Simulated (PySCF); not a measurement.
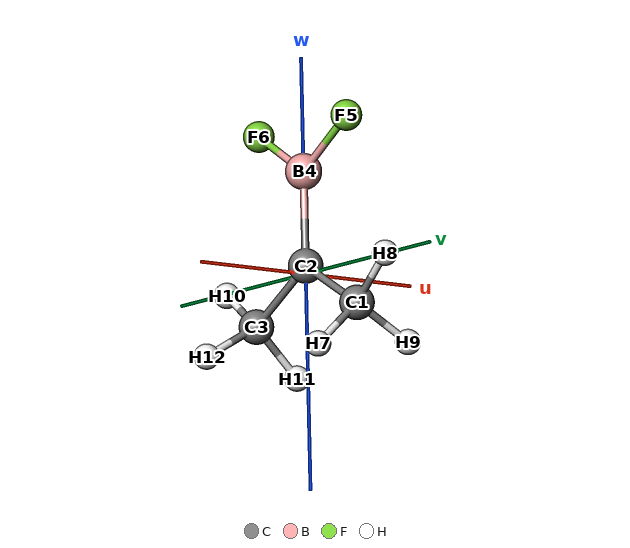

The lines u, v and w are the principal axes of the g tensor. Charge 0, doublet. The computed structure is the end point of a GFN2-xTB optimisation. No frequency run is at hand to confirm it as a minimum. Method: UKS B3LYP, pcH-1 on B C F H, non-relativistic, mean-field spin-orbit, GIAO (PySCF 2.14.0).

Question. Along which axis does g lie farthest from the free-electron value?

Answer. Along w (nearly parallel to the C2–B4 bond): the shift is 1338 ppm.

Give the principal values and shifts.

```csv
axis,g,shift (ppm)
u,2.00215,−164
v,2.00303,713
w,2.00366,1338
```

The geometry is semi-empirical. Around B such bond lengths and angles can be off by a tenth of an ångström or more and by several degrees, and values that hang on the shape move with them.

Timing: the PySCF run behind this (12 atoms in its input) took 35 s of wall time on one thread (processor not recorded).
